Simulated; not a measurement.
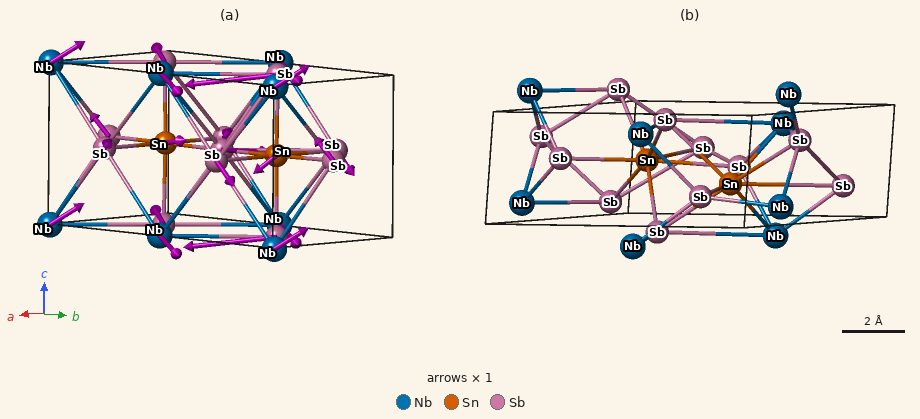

The structure of a crystal of NbSnSb3 (built on the KZnF3-221 type type) before (left) and after (right) a relaxation, at one scale. The purple arrows give the displacements (the part carried along by the change of the cell is left out), at their true length.

A ball-and-stick model of the cell of the calculation, seen from a free direction.

Case: shaken.

The calculation used DFT, PBEsol, plane waves, PAW.

Input file:
```yaml
crystal:
  lattice:
    - [5.3123741273, -0.0438029735, 0.0094164827]
    - [-0.087605947, 10.6753046103, 0.0524068808]
    - [0.0094164827, 0.0262034404, 5.3398043404]
  atoms:
    - { symbol: Nb, position: [-0.0081599394, 0.0030698177, -0.0057161933] }
    - { symbol: Sn, position: [0.4992796339, 0.2528305585, 0.5030013697] }
    - { symbol: Sb, position: [0.0038819027, 0.2500479531, 0.5029744609] }
    - { symbol: Sb, position: [0.5017866995, 0.0020537705, 0.5062211473] }
    - { symbol: Sb, position: [0.5009219541, 0.2479864082, 0.0016047173] }
    - { symbol: Nb, position: [0.0067418796, 0.5003014378, 0.0024902073] }
    - { symbol: Sn, position: [0.5051397813, 0.7502926657, 0.5005810437] }
    - { symbol: Sb, position: [0.0023627221, 0.7481729511, 0.4990553402] }
    - { symbol: Sb, position: [0.4873267557, 0.4987163526, 0.4957669063] }
    - { symbol: Sb, position: [0.4992857024, 0.7509211508, -0.0025054991] }
kpoints:
  mp_grid: { grid: [4, 2, 4] }
hamiltonian:
  xc: pbesol
scf:
  occupations: { method: fermi_dirac, width: 0.05 }
relax:
  f_tol: 0.01
  cell: {}
  max_steps: 120
output:
  write_density: true
  write_potential: true
  elf: true
  volumetric_format: npy
```

Command:
```bash
dft run input.yaml --threads 2 --pin off --max-ram 2211MiB --backend cpu --events-out ev --progress --plain --runs-dir out
```

Question: Describe what moved and what it gained.

Answer: The run was cut off at its time limit before the program reported convergence, but its last step already meets the force threshold: the largest component is 0.0059 eV/Å against 0.01 eV/Å. The pressure is within 0.01 GPa of its target. The atom that moves furthest relative to the cell is Sb10 (3.13 Å along [3 −2 −1]). Largest moves by element: Sb 3.13 Å, Nb 2.54 Å, Sn 1.00 Å. The drawn cell changes as follows: a 5.313 → 5.980 Å (+12.6 %), b 10.676 → 11.505 Å (+7.8 %), c 5.340 → 3.742 Å (−29.9 %), α 89.4° → 80.6°, β 89.8° → 90.0°, γ 90.9° → 98.7°; the volume changes by −17.1 %. Near-neighbour distances that change, for instance: Nb1–Sb10 3.841 → 8.801 Å, Sb5–Nb6 3.773 → 7.823 Å, Sb4–Nb6 6.469 → 2.905 Å, Sb9–Sb10 6.518 → 3.048 Å. New near contacts form: Nb6–Sn7 (4.57 → 2.83 Å), Nb6–Sn7 (4.60 → 2.83 Å), Sb4–Nb6 (6.47 → 2.90 Å), Sb4–Sn7 (5.93 → 3.20 Å). Near contacts open: Sn2–Sb4 (2.68 → 4.59 Å). Bond angles that change, for instance: Sb5–Sn2–Sb5 177.7° → 74.1°, Sn2–Sb5–Sn2 177.7° → 74.1°, Sb10–Sn7–Sb10 178.6° → 77.3°. The space group stays P1 (No. 1). Over 30 accepted moves (32 points after the start) the energy falls by 1461 meV per atom. Largest force component: 0.57 eV/Å at the start, 0.0059 eV/Å at the end. The pressure goes from 1.38 to 0.00 GPa. The line search rejected the trial steps at points 28, 31 of the run, counted from 0. Cost: 25 min on 2 threads of Intel(R) Xeon(R) Processor @ 2.50GHz (Skylake/Cascade Lake) (shared host), peak memory 0.87 GiB.
